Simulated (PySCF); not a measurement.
# C5H9N: one change and its effect

System: C5H9N, SMILES C=C(C)[C@@H]1CN1.
Method of run A: GIAO PBE0/6-31G NMR shielding, non-relativistic, gas phase (PySCF 2.14.0).

The geometry comes from this level: PBE0-D3(BJ)/def2-SVP. Text and figures count atoms from 1; the logs count them from 0 in places.

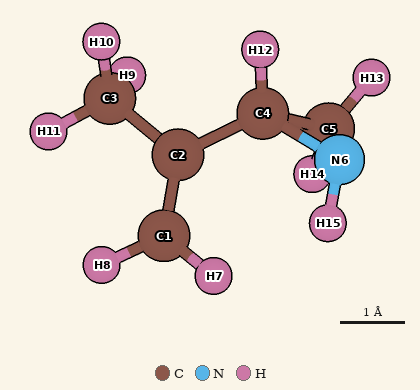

**Figure 1.** The input geometry (ball-and-stick view, seen at a tilt; atoms are numbered from 1 in the order of the input).

Input, run A:
```
{"job": {"kind": "nmr", "xc": "PBE0", "basis": "6-31G", "pop": true}, "charge": 0, "multiplicity": 1}
C     -1.189544    -1.195974     0.275304
C     -0.766618     0.061146     0.098588
C     -1.644000     1.139054    -0.462853
C      0.616479     0.502458     0.436706
C      1.727784     0.215398    -0.510923
N      1.673369    -0.416096     0.793603
H     -0.554239    -1.970983     0.713417
H     -2.201301    -1.497766    -0.006742
H     -1.209685     1.553359    -1.387921
H     -1.733070     1.979177     0.245729
H     -2.653974     0.769536    -0.686208
H      0.655781     1.457046     0.979311
H      2.532891     0.943701    -0.659234
H      1.473859    -0.377385    -1.397355
H      1.357356    -1.381032     0.712336
```

The first line tells a small driver script what to run in PySCF; the rest is the geometry in Å.

Hardware: 1 CPU thread, shared host.

Output (run A):
```
coarse grid: 12072 points
cycle   1  E = -250.2654563598  dE =  8.099e-01  |g| = 3.589e-01  |ddm| = 3.519e+00
cycle   2  E = -250.2663209478  dE = -8.646e-04  |g| = 3.765e-01  |ddm| = 9.177e-01
cycle   3  E = -250.3017461126  dE = -3.543e-02  |g| = 6.583e-02  |ddm| = 4.251e-01
cycle   4  E = -250.3025891425  dE = -8.430e-04  |g| = 3.100e-02  |ddm| = 9.949e-02
cycle   5  E = -250.3028375471  dE = -2.484e-04  |g| = 5.719e-03  |ddm| = 3.821e-02
cycle   6  E = -250.3028448649  dE = -7.318e-06  |g| = 1.981e-03  |ddm| = 6.901e-03
final grid: 115384 points
cycle   7  E = -250.2503040780  dE = -1.702e-05  |g| = 8.047e-03  |ddm| = 2.293e-02
cycle   8  E = -250.2502955698  dE =  8.508e-06  |g| = 9.913e-03  |ddm| = 2.018e-02
cycle   9  E = -250.2503209107  dE = -2.534e-05  |g| = 1.667e-03  |ddm| = 1.175e-02
cycle  10  E = -250.2503216499  dE = -7.392e-07  |g| = 1.509e-04  |ddm| = 1.569e-03
cycle  11  E = -250.2503216530  dE = -3.089e-09  |g| = 1.084e-04  |ddm| = 2.668e-04
cycle  12  E = -250.2503216558  dE = -2.736e-09  |g| = 8.250e-06  |ddm| = 1.207e-04
cycle  13  E = -250.2503216558  dE = -1.876e-11  |g| = 3.275e-06  |ddm| = 1.674e-05
converged SCF energy = -250.2503216558

GIAO shielding tensors (ppm)
atom      isotropic    diamagn.    paramagn.     s11        s22        s33       span
  0 C       95.895     258.434    -162.539      0.094    114.403    173.188    173.094
  1 C       55.795     249.378    -193.583    -54.026     49.310    172.100    226.126
  2 C      175.206     247.687     -72.481    160.867    165.087    199.665     38.797
  3 C      167.633     245.959     -78.326    130.698    159.904    212.296     81.599
  4 C      169.968     254.225     -84.257    139.554    162.601    207.749     68.195
  5 N      249.357     326.900     -77.544    179.920    274.407    293.743    113.823
  6 H       27.918      32.534      -4.615     25.058     25.924     32.773      7.715
  7 H       27.603      30.793      -3.190     25.286     25.973     31.550      6.264
  8 H       30.581      29.142       1.439     26.246     29.738     35.759      9.512
  9 H       30.599      29.035       1.564     26.690     29.034     36.072      9.383
 10 H       30.725      29.566       1.159     26.534     29.376     36.265      9.731
 11 H       30.408      29.955       0.453     23.455     29.051     38.718     15.263
 12 H       30.649      30.529       0.121     25.264     26.741     39.943     14.678
 13 H       31.420      30.584       0.836     26.474     29.879     37.907     11.433
 14 H       32.296      33.674      -1.378     25.215     28.579     43.094     17.878
```

For run B the input was changed thus:
```diff
-"basis": "6-31G"
+"basis": "STO-3G"
```

Predict how the results change.

The total energy of run B is 1870.4 kcal/mol higher, which measures the change of settings and not a stability. The HOMO goes from −6.52 to −4.51 eV. The LUMO goes from 0.59 to 3.25 eV. The dipole moment goes from 2.11 to 1.74 D. Of all shieldings, the largest change is that of C2, by +63.5 ppm. The SCF takes 12 iterations against 13. The basis functions go from 72 to 39.

Output (run B):
```
coarse grid: 12072 points
cycle   1  E = -247.2575928764  dE =  8.713e-01  |g| = 3.022e-01  |ddm| = 4.907e+00
cycle   2  E = -247.2596678420  dE = -2.075e-03  |g| = 3.155e-01  |ddm| = 7.966e-01
cycle   3  E = -247.2876304553  dE = -2.796e-02  |g| = 6.682e-02  |ddm| = 4.326e-01
cycle   4  E = -247.2887959483  dE = -1.165e-03  |g| = 2.756e-02  |ddm| = 1.100e-01
cycle   5  E = -247.2890185411  dE = -2.226e-04  |g| = 5.441e-03  |ddm| = 3.709e-02
cycle   6  E = -247.2890278478  dE = -9.307e-06  |g| = 4.999e-04  |ddm| = 7.734e-03
final grid: 115384 points
cycle   7  E = -247.2695794452  dE = -9.690e-06  |g| = 3.181e-03  |ddm| = 1.365e-02
cycle   8  E = -247.2695807402  dE = -1.295e-06  |g| = 2.618e-03  |ddm| = 8.194e-03
cycle   9  E = -247.2695827668  dE = -2.027e-06  |g| = 8.826e-04  |ddm| = 4.106e-03
cycle  10  E = -247.2695830012  dE = -2.344e-07  |g| = 9.587e-05  |ddm| = 1.098e-03
cycle  11  E = -247.2695830039  dE = -2.680e-09  |g| = 2.062e-05  |ddm| = 1.437e-04
cycle  12  E = -247.2695830040  dE = -1.168e-10  |g| = 5.787e-06  |ddm| = 2.933e-05
converged SCF energy = -247.2695830040

GIAO shielding tensors (ppm)
atom      isotropic    diamagn.    paramagn.     s11        s22        s33       span
  0 C      134.537     254.710    -120.173     45.434    146.146    212.031    166.597
  1 C      119.245     253.412    -134.167     33.937    117.155    206.644    172.707
  2 C      209.295     244.303     -35.008    199.711    200.672    227.501     27.789
  3 C      203.802     249.084     -45.282    174.268    197.870    239.268     65.000
  4 C      206.040     254.075     -48.035    179.374    203.621    235.123     55.749
  5 N      283.533     312.710     -29.177    224.157    310.350    316.092     91.934
  6 H       28.060      33.338      -5.278     24.721     26.056     33.405      8.684
  7 H       27.706      31.618      -3.912     25.056     25.609     32.453      7.396
  8 H       31.138      30.443       0.696     25.937     29.723     37.755     11.818
  9 H       31.101      29.800       1.301     26.113     29.002     38.189     12.075
 10 H       30.927      29.951       0.977     25.666     28.935     38.181     12.514
 11 H       31.102      31.729      -0.627     23.677     29.299     40.331     16.654
 12 H       31.267      30.532       0.735     25.741     27.143     40.916     15.174
 13 H       32.056      32.844      -0.787     26.393     30.272     39.504     13.110
 14 H       31.906      33.408      -1.502     24.770     28.605     42.345     17.575
```

The two runs side by side:

```csv
quantity,run A,run B
outcome,converged,converged
total energy (hartree),−250.250322,−247.269583
HOMO (eV),−6.52,−4.51
LUMO (eV),0.59,3.25
dipole moment (D),2.11,1.74
shielding of C1 (ppm),95.9,134.5
shielding of C2 (ppm),55.8,119.2
shielding of C3 (ppm),175.2,209.3
shielding of C4 (ppm),167.6,203.8
shielding of C5 (ppm),170.0,206.0
shielding of N6 (ppm),249.4,283.5
shielding of H12 (ppm),30.4,31.1
SCF iterations,13,12
basis functions,72,39
wall time (shared host),6.4 s,3.3 s
```
